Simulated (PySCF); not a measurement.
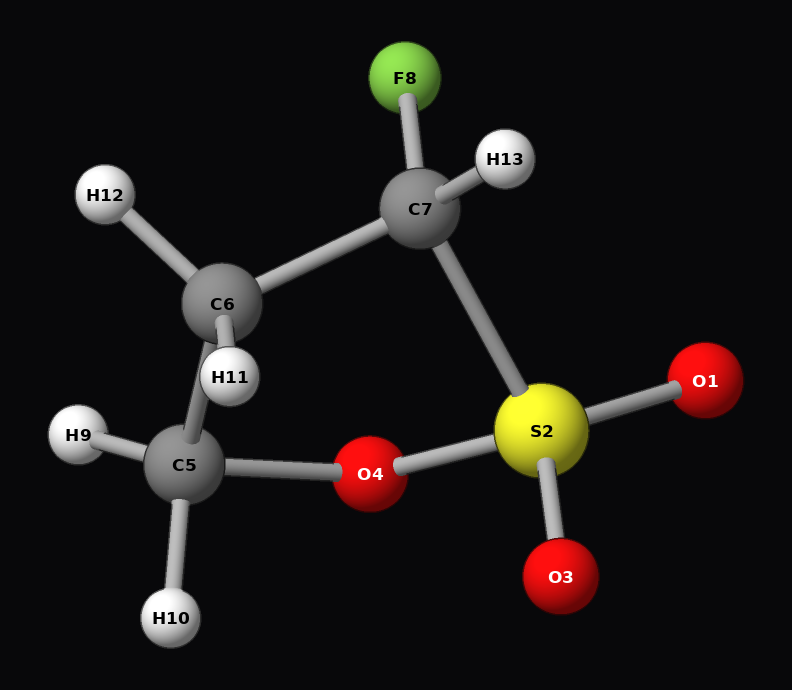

The questions are on isotropic NMR shieldings of the H atoms. Geometry: a frame of a GFN2-xTB molecular-dynamics simulation, not a minimum. Level of theory: GIAO PBE0/pcSseg-1 NMR shielding, non-relativistic, gas phase (PySCF 2.14.0).

Give the isotropic NMR shieldings of the H atoms atom by atom.

```json
{"atom": "H9", "σ (ppm)": "25.50"}
{"atom": "H10", "σ (ppm)": "26.32"}
{"atom": "H11", "σ (ppm)": "30.44"}
{"atom": "H12", "σ (ppm)": "28.57"}
{"atom": "H13", "σ (ppm)": "27.94"}
```

Run time: the PBE0/pcSseg-1 NMR shielding run behind this (13 atoms in its input) took 52 s of wall time on one thread (processor not recorded).
